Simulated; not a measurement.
GaH4NO2

The calculation's input:

```
crystal:
  periodic: [false, false, false]
  atoms:
    - { symbol: Ga, position_ang: [0.0, 0.0, 0.0] }
    - { symbol: O, position_ang: [0.0, 0.0, 1.79] }
    - { symbol: H, position_ang: [-0.9095, -0.2814, 2.1271] }
    - { symbol: O, position_ang: [1.5501, 0.0, -0.895] }
    - { symbol: H, position_ang: [1.85, -0.9519, -1.0499] }
    - { symbol: "N", position_ang: [-1.6714, 0.0, -0.965] }
    - { symbol: H, position_ang: [-2.3403, -0.8164, -0.8664] }
    - { symbol: H, position_ang: [-1.9204, 0.8164, -1.5936] }
basis:
  gaussian: { orbitals: def2-SVP }
hamiltonian:
  xc: pbe
relax:
  f_tol: 0.02
  max_steps: 40
output:
  orbitals: {}
```

Command:

```sh
dft run input.yaml --threads 1 --pin off --max-ram 2048MiB --backend cpu --events-out ev --progress --plain --runs-dir out
```

The fields are those of the run's last geometry, not of the input's.

Theory: RKS PBE/def2-SVP.

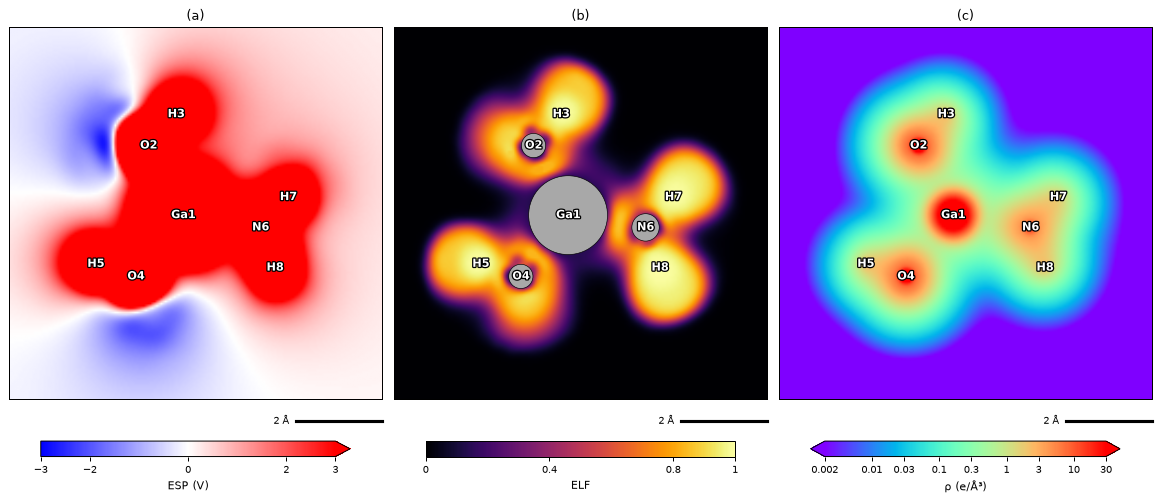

Figure 1. (a) molecular electrostatic potential; (b) ELF; (c) electron density on the plane of atoms Ga1, O4 and H5. Grey discs cover the atomic cores in the ELF map.

Read the bonding off the picture.

Answer. The section cuts through Ga, O, H and N sites. Ga–O (1.80 Å): the density is about 0.85 e/Å³ at the midpoint; the ELF peaks at about 0.85 in the valence shell of O, 0.6 Å from its nucleus, and is about 0.20 at the midpoint. Ga–N (1.83 Å): the density is about 0.9 e/Å³ at the midpoint; the ELF peaks at about 0.85 in the valence shell of N, 0.6 Å from its nucleus, and is about 0.35 at the midpoint. O–H (0.97 Å): ρ at the midpoint is about 3.6 e/Å³; the ELF climbs to about 1 towards the hydrogen, as it does in any bond to H (an ordinary covalent bond to hydrogen). N–H (1.02 Å): ρ at the midpoint is about 2.7 e/Å³; the ELF climbs to about 1 towards the hydrogen; a covalent bond by its length. The ELF also peaks beside O4 and O2, away from the bonds: lone-pair regions. In this plane, outside the dense part of the molecule, the potential is most negative (−2.7 V) near O2.

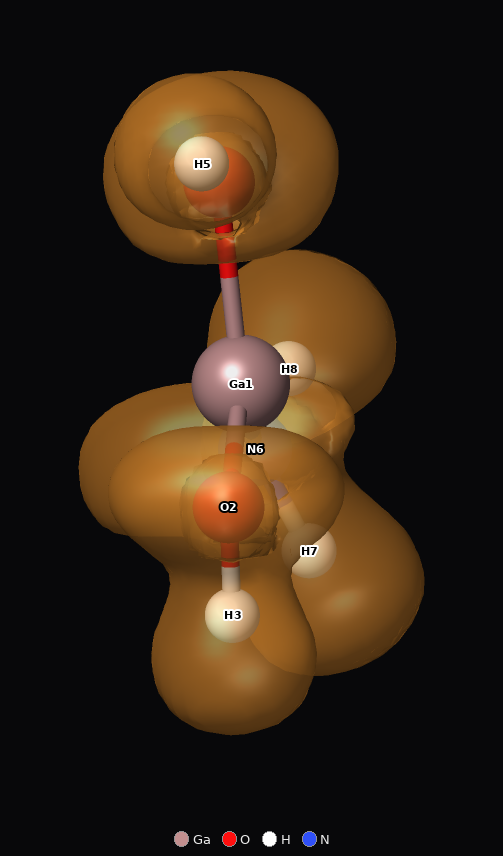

Figure 2. Isosurface of the electron localisation function at 0.75 (orange), seen at an oblique angle. Core shells and regions of very low density are left out.

Describe the localisation domains.

Answer. At this value the surface marks out one joined region spread over several atoms (H, N), in which their bonds and any lone pairs are merged and two joined regions spread over several atoms (H, O), in which their bonds and any lone pairs are merged.

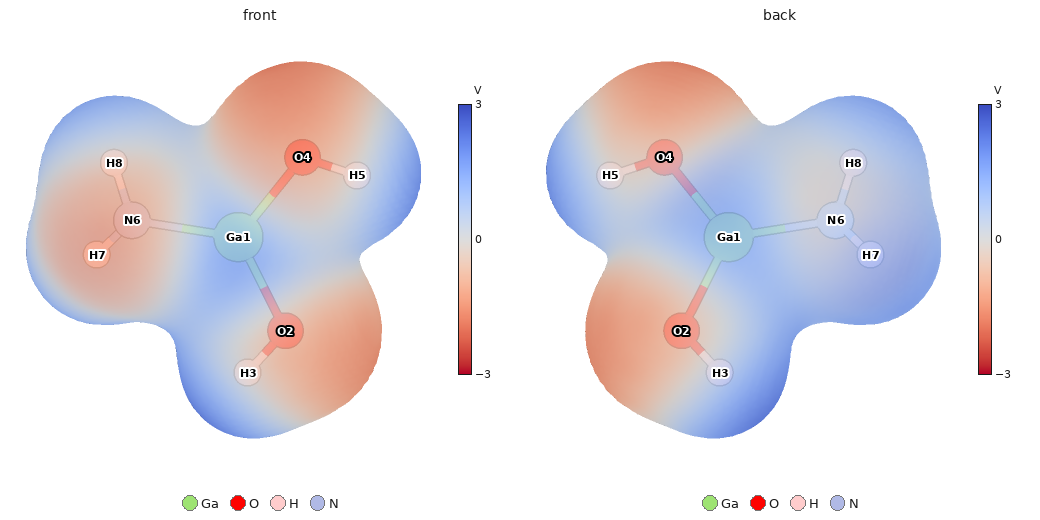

Figure 3. The electrostatic potential painted on the density surface at 0.002 e/bohr³, seen from the front and from behind; red is negative and blue positive.

Describe the electrostatic potential map.

Answer. The most negative region (about −1.8 V) lies over O4, the most positive (about +2.2 V) over H3. O4 is a likely acceptor of a hydrogen bond.

Timing: the PBE/def2-SVP relaxation behind this (8 atoms in its input) took 39 s of wall time on one thread of Arm Neoverse V1, with a peak memory of 0.13 GiB. The host was shared with other jobs. The program was a development build.
